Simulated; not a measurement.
**TiAl18: geometry relaxation (part 2 of 2)**

Continued. System: TiAl18 (slab, 19 atoms in the cell). Method: DFT PBEsol, scalar-relativistic, plane waves, PAW, PAW set soft_1, no spin polarisation; cutoff 420 eV, 1×3×1 k-mesh, Fermi–Dirac smearing of 0.1 eV. The input holds or restrains some coordinates. It belongs to a series of runs on one base structure; here: start relaxed.

Geometry of the input (Å; fractional positions):
```
12.1500  0.0000  0.0000
0.0000  5.7276  0.0000
0.0000  0.0000  15.8638
Al 0.0000  0.0000  0.0630
Al 0.3333  0.0000  0.0630
Al 0.6667  0.0000  0.0630
Al 0.0000  0.5000  0.0630
Al 0.3333  0.5000  0.0630
Al 0.6667  0.5000  0.0630
Al 0.1667  0.2500  0.1533
Al 0.5000  0.2500  0.1533
Al 0.8333  0.2500  0.1533
Al 0.1667  0.7500  0.1533
Al 0.5000  0.7500  0.1533
Al 0.8333  0.7500  0.1533
Al 0.0000  0.0000  0.2436
Al 0.3333  0.0000  0.2436
Al 0.6667  0.0000  0.2436
Al 0.0000  0.5000  0.2436
Al 0.3333  0.5000  0.2436
Al 0.6667  0.5000  0.2436
Ti 0.5627  0.6486  0.3980
```

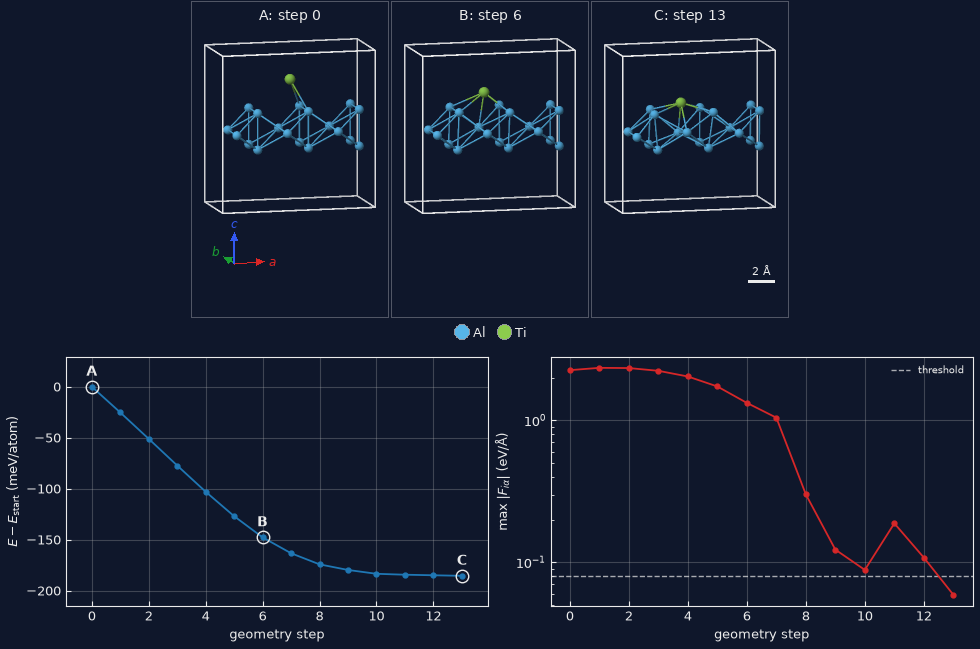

Figure 1. Frames of the restrained relaxation (ball-and-stick view of the cell of the calculation, with the vacuum cut short (origin shifted), seen slightly off an axis) above the curves, on which the letters mark them (the first geometry is step 0 here and step 1 in the log).

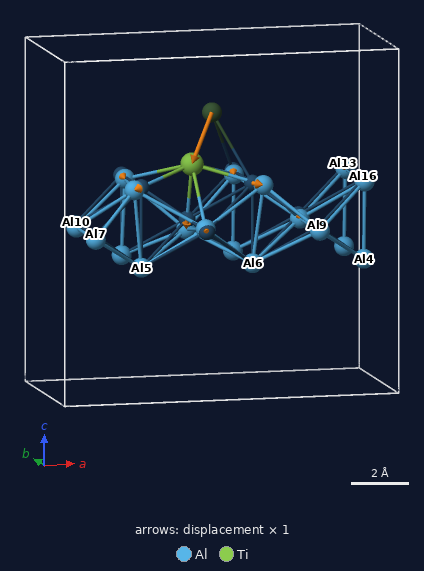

Figure 2. Start (faint) and end (solid) with the displacements as orange arrows, at true length (ball-and-stick view of the cell of the calculation, with the vacuum cut short (origin shifted), seen slightly off an axis). The atom that moves furthest is Ti19 (1.96 Å). Largest moves by element: Ti 1.96 Å, Al 0.45 Å. The lattice vectors keep their values. Distances before and after: Al8–Ti19 4.567 → 2.838 Å, Al14–Ti19 4.221 → 2.789 Å, Al11–Ti19 3.998 → 2.606 Å, Al17–Ti19 3.807 → 2.649 Å. New near contacts form: Al11–Ti19 (4.00 → 2.61 Å), Al14–Ti19 (4.22 → 2.79 Å), Al17–Ti19 (3.81 → 2.65 Å), Al8–Ti19 (4.57 → 2.84 Å). Among the angles that change: Al8–Al17–Al14 120.0° → 103.2°, Al14–Al17–Al14 180.0° → 165.3°, Al15–Ti19–Al18 53.3° → 63.5°. Over 13 geometry steps the energy falls by 185 meV per atom. The largest force component left free by the constraints goes from 2.3 to 0.059 eV/Å. (Atoms are counted from 1 in the order of the input.)

```
Free energy (F): -11905.376129 eV
Harris-Foulkes:  -11905.376129 eV  (|F-HF|=1.62e-8)
Internal energy: -11905.072973 eV  (E = F + TS)
E sigma→0 (E₀):  -11905.224551 eV
Entropy (-TS):   -0.303156 eV (-15.956 meV/atom)
Fermi energy:    -0.526016 eV
[...]
--- Per-component energies (eV) ---
  E_band       = -553.830333
  E_kinetic    = 650.519214
  E_local      = -8892.071032  (includes V_loc(G=0)·N_el)
  E_nonlocal   = 250.023204
  E_hartree    = 4157.273787
  E_xc         = -763.881261
  E_vxc        = -640.580935  (∫ρ·V_xc dr)
  E_paw        = -9238.342538  (= ΣΔE_a)
  E_vpaw       = -236.267154  (= ΣTr[D̂ρ^β])
  E_aug_tail   = -0.000124  (compensation charges beyond the density's cutoff)
  E_ewald      = 1930.921889
  E_core_change = 0.483888  (= ΣΔE_core)
  E_smearing   = -0.303156  (= −TS)
  E_closure    = -0.000000  (closes the sum)
  Σ components = -11905.376129   (vs F -11905.376129, Δ=0.00e0)
--- Forces (eV/Å), atoms counted from 1 ---
  atom   1  Al    -0.00429029    -0.29076414    -0.13802303
  atom   2  Al    -0.24779226     0.32699708     0.04246614
  atom   3  Al     0.24308586     0.32517043     0.04943487
  atom   4  Al    -0.00314027     0.01170881    -0.01725951
  atom   5  Al    -0.06992762    -0.18757220     0.03465550
  atom   6  Al     0.06472055    -0.18825820     0.03922522
  atom   7  Al    -0.01336401    -0.02422961     0.00391576
  atom   8  Al     0.00622295     0.05913658     0.03422625
  atom   9  Al     0.01332264    -0.02440104     0.00532614
  atom  10  Al    -0.05042310     0.03503171    -0.00564259
  atom  11  Al     0.00305591    -0.02381798     0.02925848
  atom  12  Al     0.04812074     0.03541243    -0.00220995
  atom  13  Al    -0.00017255    -0.00280153    -0.02178605
  atom  14  Al     0.03351797     0.01281486    -0.00613845
  atom  15  Al    -0.02210483     0.01963414    -0.01569020
  atom  16  Al     0.00094944     0.00240682    -0.00469711
  atom  17  Al     0.01958674    -0.01570387     0.00413133
  atom  18  Al    -0.00174016    -0.02246725    -0.00935468
  atom  19  Ti    -0.01962745    -0.04835870    -0.02177395
  max |Σ_I F_I| component: 6.42e-5 eV/Å
--- Relaxed structure (14 steps of the walk, 14 accepted, 0 SCFs on fresh bases) ---
  F+E_penalty+E_count = -11905.37612941 eV   max|allowed force component| = 5.914e-2 eV/Å
  atoms:
    - { symbol: Al, position: [0.0, 0.0, 0.0630367] }
    - { symbol: Al, position: [0.3333333, 0.0, 0.0630367] }
    - { symbol: Al, position: [0.6666667, 0.0, 0.0630367] }
    - { symbol: Al, position: [0.0, 0.5000000000000001, 0.0630367] }
    - { symbol: Al, position: [0.3333333, 0.5000000000000001, 0.0630367] }
    - { symbol: Al, position: [0.6666667, 0.5000000000000001, 0.0630367] }
    - { symbol: Al, position: [0.16413082555426928, 0.2215351533111471, 0.14677485002288831] }
    - { symbol: Al, position: [0.4998055525733512, 0.27491654709763985, 0.15764161908652494] }
    - { symbol: Al, position: [0.8357737559616003, 0.22154674037310831, 0.14689266126715816] }
    - { symbol: Al, position: [0.16519142243210255, 0.7240330812123736, 0.145727352737001] }
    - { symbol: Al, position: [0.49994480305344086, 0.7720363646788782, 0.12896148918245834] }
    - { symbol: Al, position: [0.8347420297457802, 0.7240207307185101, 0.14577229452500035] }
    - { symbol: Al, position: [-1.1873457697493753e-5, -0.03383788135941176, 0.23924453602056106] }
    - { symbol: Al, position: [0.33665553689153543, -0.0581467364639514, 0.23821512932689196] }
    - { symbol: Al, position: [0.662991981409225, -0.05828950235405044, 0.23833921180978887] }
    - { symbol: Al, position: [-3.274244083887238e-5, 0.47732456786534394, 0.23849535820611975] }
    - { symbol: Al, position: [0.3066352683095866, 0.44706360312305476, 0.24143909508769454] }
    - { symbol: Al, position: [0.6930616703601408, 0.44691387662471493, 0.24157043908168913] }
    - { symbol: Ti, position: [0.5000234410938101, 0.6246614755586264, 0.2843613451059686] }
```

## Trajectory as extended XYZ (Å, eV, eV/Å), 5 of the 14 frames kept, from step=1 to step=14
```
19
Lattice="12.1500 0.0000 0.0000 0.0000 5.7276 0.0000 0.0000 0.0000 15.8638" Properties=species:S:1:pos:R:3:forces:R:3 step=1 energy=-11901.85314
Al    0.0000    0.0000    1.0000   -0.0419  -0.0218   0.3073
Al    4.0500    0.0000    1.0000    0.0133  -0.0047   0.2641
Al    8.1000    0.0000    1.0000   -0.0134   0.0097   0.3076
Al    0.0000    2.8638    1.0000   -0.0070   0.0264   0.2991
Al    4.0500    2.8638    1.0000   -0.0461   0.0020   0.3200
Al    8.1000    2.8638    1.0000    0.0116  -0.0206   0.3896
Al    2.0250    1.4319    2.4319    0.0532   0.0121   0.0048
Al    6.0750    1.4319    2.4319   -0.0742  -0.0477  -0.0069
Al   10.1250    1.4319    2.4319    0.0138  -0.0325   0.0302
Al    2.0250    4.2957    2.4319    0.0753  -0.0126  -0.0137
Al    6.0750    4.2957    2.4319   -0.0787   0.0366   0.0170
Al   10.1250    4.2957    2.4319    0.0339   0.0236  -0.0346
Al    0.0000    0.0000    3.8638   -0.0379  -0.0108  -0.2784
Al    4.0500    0.0000    3.8638    0.1572   0.0061  -0.0348
Al    8.1000    0.0000    3.8638   -0.1957  -0.1207   0.4294
Al    0.0000    2.8638    3.8638   -0.0313   0.0120  -0.2658
Al    4.0500    2.8638    3.8638    0.2852  -0.0021   0.1240
Al    8.1000    2.8638    3.8638   -0.1301  -0.0565   0.3948
Ti    6.8364    3.7150    6.3138    0.0135   0.2013  -2.2577
19
Lattice="12.1500 0.0000 0.0000 0.0000 5.7276 0.0000 0.0000 0.0000 15.8638" Properties=species:S:1:pos:R:3:forces:R:3 step=4 energy=-11903.32102
Al    0.0000    0.0000    1.0000    0.0328  -0.0005   0.1671
Al    4.0500    0.0000    1.0000    0.0024  -0.0172   0.2790
Al    8.1000    0.0000    1.0000   -0.0166   0.0068   0.3907
Al    0.0000    2.8638    1.0000    0.0157   0.0129   0.1963
Al    4.0500    2.8638    1.0000   -0.0284   0.0034   0.4006
Al    8.1000    2.8638    1.0000    0.0264  -0.0404   0.3095
Al    2.0488    1.4354    2.4369    0.0918   0.0101   0.0370
Al    6.0686    1.4225    2.4239   -0.0035  -0.0006  -0.0485
Al   10.1232    1.4175    2.4336   -0.0085  -0.0627   0.0208
Al    2.0530    4.2917    2.4325    0.0995  -0.0152   0.0150
Al    6.0725    4.2970    2.4448    0.0409  -0.0233   0.1583
Al   10.1246    4.3010    2.4183    0.0095   0.0145  -0.0613
Al   -0.0022   -0.0027    3.8070    0.0131  -0.0101  -0.1020
Al    4.0920    0.0008    3.8748    0.1609  -0.0082   0.1285
Al    8.0722   -0.0171    3.9210   -0.1502  -0.2286   0.2885
Al   -0.0056    2.8659    3.8079   -0.0182   0.0069  -0.1113
Al    4.1261    2.8621    3.9064    0.2632  -0.0143   0.1763
Al    8.1318    2.8148    3.8157    0.1346  -0.1441  -0.0088
Ti    6.6909    3.8088    5.7566   -0.6650   0.5097  -2.2344
19
Lattice="12.1500 0.0000 0.0000 0.0000 5.7276 0.0000 0.0000 0.0000 15.8638" Properties=species:S:1:pos:R:3:forces:R:3 step=7 energy=-11904.65946
Al    0.0000    0.0000    1.0000    0.1101  -0.0428   0.1044
Al    4.0500    0.0000    1.0000    0.0325  -0.0180   0.3503
Al    8.1000    0.0000    1.0000    0.0152   0.0519   0.3688
Al    0.0000    2.8638    1.0000    0.0592   0.0605   0.1484
Al    4.0500    2.8638    1.0000    0.0166  -0.0109   0.3896
Al    8.1000    2.8638    1.0000    0.0799  -0.0944   0.1476
Al    2.0736    1.4358    2.4534    0.0909  -0.0042   0.0927
Al    6.0740    1.4257    2.4101    0.0429   0.0457  -0.0607
Al   10.1232    1.4013    2.4363   -0.0175  -0.0452   0.0022
Al    2.0758    4.2881    2.4395    0.0454  -0.0123   0.0191
Al    6.0906    4.2889    2.4839    0.0781  -0.0127   0.0057
Al   10.1275    4.2992    2.4001   -0.0086  -0.0334  -0.0696
Al    0.0060   -0.0066    3.7902    0.0462  -0.0207  -0.0259
Al    4.1388   -0.0082    3.9102    0.1764  -0.0739   0.1122
Al    8.0657   -0.0442    3.9318    0.0637  -0.0268  -0.1187
Al   -0.0075    2.8670    3.7874    0.0070   0.0072  -0.0422
Al    4.1649    2.8500    3.9290   -0.0613  -0.0973  -0.0618
Al    8.1861    2.7716    3.7778    0.1921  -0.1123  -0.0361
Ti    6.4199    3.9444    5.2626   -0.9662   0.4387  -1.3283
19
Lattice="12.1500 0.0000 0.0000 0.0000 5.7276 0.0000 0.0000 0.0000 15.8638" Properties=species:S:1:pos:R:3:forces:R:3 step=11 energy=-11905.33822
Al    0.0000    0.0000    1.0000    0.0037  -0.1345  -0.0810
Al    4.0500    0.0000    1.0000   -0.1684   0.3710   0.0751
Al    8.1000    0.0000    1.0000    0.1620   0.3663   0.0768
Al    0.0000    2.8638    1.0000    0.0059   0.0509   0.0283
Al    4.0500    2.8638    1.0000   -0.0584  -0.2524   0.0596
Al    8.1000    2.8638    1.0000    0.0526  -0.2481   0.0595
Al    2.0156    1.3372    2.3802    0.0248   0.0005  -0.0207
Al    6.0769    1.6103    2.6365    0.0029   0.0885  -0.0203
Al   10.1349    1.3377    2.3741   -0.0249  -0.0071  -0.0115
Al    2.0102    4.2368    2.3160    0.0294  -0.0675  -0.0006
Al    6.0735    4.4116    2.1254    0.0079   0.0557  -0.0227
Al   10.1401    4.2368    2.3140   -0.0227  -0.0605  -0.0020
Al    0.0021   -0.1097    3.7921   -0.0084  -0.0391   0.0164
Al    4.0858   -0.1633    3.8031   -0.0153  -0.0775  -0.0331
Al    8.0642   -0.1715    3.8025    0.0261  -0.0436  -0.0414
Al   -0.0006    2.8233    3.7774   -0.0015   0.0294   0.0085
Al    3.8060    2.7110    3.8332   -0.0584   0.0332  -0.0193
Al    8.3508    2.7119    3.8327    0.0377   0.0159  -0.0100
Ti    6.0759    3.8306    4.6633    0.0049  -0.0812  -0.0612
19
Lattice="12.1500 0.0000 0.0000 0.0000 5.7276 0.0000 0.0000 0.0000 15.8638" Properties=species:S:1:pos:R:3:forces:R:3 step=14 energy=-11905.37613
Al    0.0000    0.0000    1.0000   -0.0043  -0.2908  -0.1380
Al    4.0500    0.0000    1.0000   -0.2478   0.3270   0.0425
Al    8.1000    0.0000    1.0000    0.2431   0.3252   0.0494
Al    0.0000    2.8638    1.0000   -0.0031   0.0117  -0.0173
Al    4.0500    2.8638    1.0000   -0.0699  -0.1876   0.0347
Al    8.1000    2.8638    1.0000    0.0647  -0.1883   0.0392
Al    1.9942    1.2689    2.3284   -0.0134  -0.0242   0.0039
Al    6.0726    1.5746    2.5008    0.0062   0.0591   0.0342
Al   10.1547    1.2689    2.3303    0.0133  -0.0244   0.0053
Al    2.0071    4.1469    2.3118   -0.0504   0.0350  -0.0056
Al    6.0743    4.4219    2.0458    0.0031  -0.0238   0.0293
Al   10.1421    4.1469    2.3125    0.0481   0.0354  -0.0022
Al   -0.0001   -0.1938    3.7953   -0.0002  -0.0028  -0.0218
Al    4.0904   -0.3330    3.7790    0.0335   0.0128  -0.0061
Al    8.0554   -0.3339    3.7810   -0.0221   0.0196  -0.0157
Al   -0.0004    2.7339    3.7834    0.0009   0.0024  -0.0047
Al    3.7256    2.5606    3.8301    0.0196  -0.0157   0.0041
Al    8.4207    2.5597    3.8322   -0.0017  -0.0225  -0.0094
Ti    6.0753    3.5778    4.5110   -0.0196  -0.0484  -0.0218
```

Time and hardware: the PBEsol relaxation behind this (19 atoms in its input) took 2.7 min of wall time on one thread of Arm Neoverse V1, with a peak memory of 0.83 GiB. Launch command: `dft run input.yaml --threads 1 --pin off --max-ram 3072MiB --backend cpu --events-out ev --progress --plain --runs-dir out`. The host was shared, and the program was a development build.
